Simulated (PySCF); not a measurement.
C4H6GeO2S

The calculation's input:

```
{"job": {"kind": "uv", "xc": "CAM-B3LYP", "basis": "def2-SVPD", "nstates": 8, "ntriplets": 3}, "charge": 0, "multiplicity": 1}
O      3.404663    -0.313234    -0.324412
C      2.363153    -0.081021     0.215264
O      2.234416     0.277876     1.485845
Ge     0.544166    -0.182757    -0.637833
C     -0.890900    -0.990211     0.507237
C     -1.954205     0.045494     0.674794
C     -1.849782     1.258985     0.157919
S     -0.463028     1.798386    -0.789913
H      3.095011     0.361758     1.934730
H      0.731907    -0.808485    -2.016289
H     -0.488695    -1.276589     1.481707
H     -1.300544    -1.890861     0.046672
H     -2.828331    -0.223337     1.250609
H     -2.598509     2.023523     0.271529
```

Command:

```sh
OMP_NUM_THREADS=1 python probes_run.py task.json out
```

Geometry: GFN2-xTB.

These are results of CAM-B3LYP/def2-SVPD, SCF density, gas phase in PySCF 2.14.0, not measurements.

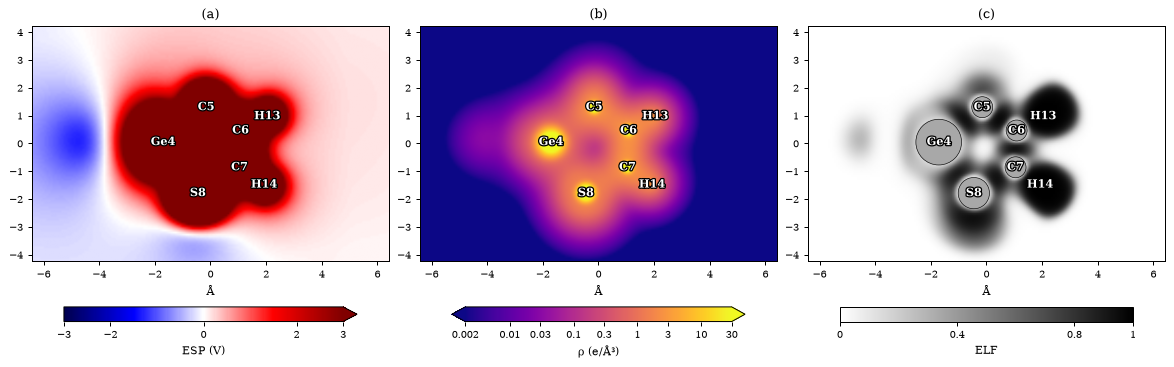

Figure 1. (a) electrostatic potential; (b) total electron density; (c) ELF on the plane of atoms Ge4, C5 and C6. Grey discs cover the atomic cores in the ELF map.

Describe what can be read from this map.

Answer. The section cuts through Ge, C, S and H sites.
C–C (1.32 Å): ρ is about 2.3 e/Å³ halfway; the ELF peaks at about 0.95 between the atoms (a multiple bond).
C–S (1.76 Å): ρ at the midpoint is about 1.3 e/Å³; the ELF peaks at about 0.95 between the atoms (localised, covalent bonding).
C–Ge (2.01 Å): the density is about 0.83 e/Å³ at the midpoint; the ELF peaks at about 0.95 in the valence shell of C, 0.8 Å from its nucleus, and is about 0.75 at the midpoint.
Ge–S (2.23 Å): ρ is about 0.72 e/Å³ halfway; the ELF peaks at about 0.90 in the valence shell of S, 0.9 Å from its nucleus, and is about 0.80 at the midpoint.
The ELF also peaks beside S8, away from the bonds: lone-pair regions.
In this plane, outside the dense part of the molecule, the potential is most negative (−1.3 V) near O1, which lies off the plane.

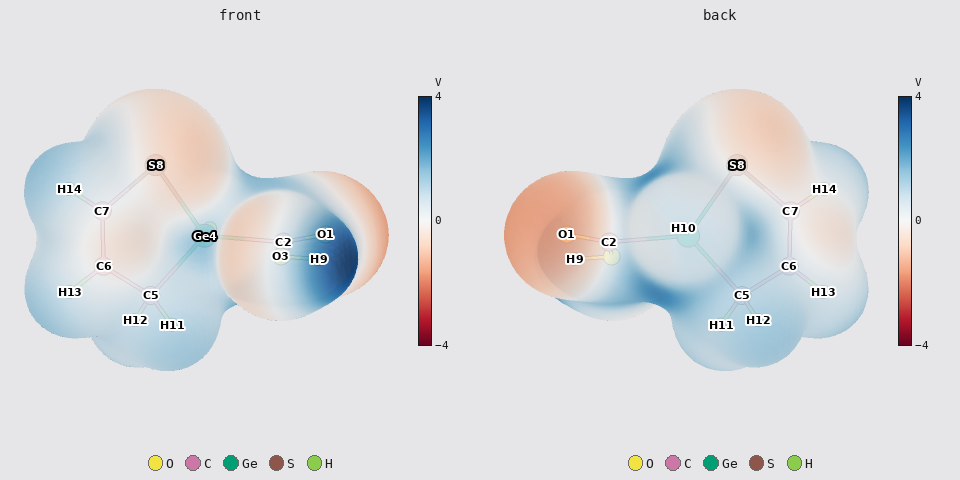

Figure 2. The electrostatic potential painted on the density surface at 0.004 e/bohr³, seen from the front and from behind; red is negative and blue positive.

Which sites attract a positive test charge, and which a negative one?

Answer. A positive charge is drawn to the negative regions and a negative charge to the positive ones. The most negative region (about −1.6 V) lies over O1, the most positive (about +3.8 V) over H9. O1 is a likely acceptor of a hydrogen bond.

What dipole moment does the calculation give?

Answer. Its dipole moment is 2.87 D.

Time and hardware: the TDDFT CAM-B3LYP/def2-SVPD run behind this (14 atoms in its input) took 2.4 min of wall time on one thread of Arm Neoverse N1, with a peak memory of 1.1 GiB. The host was shared with other jobs.
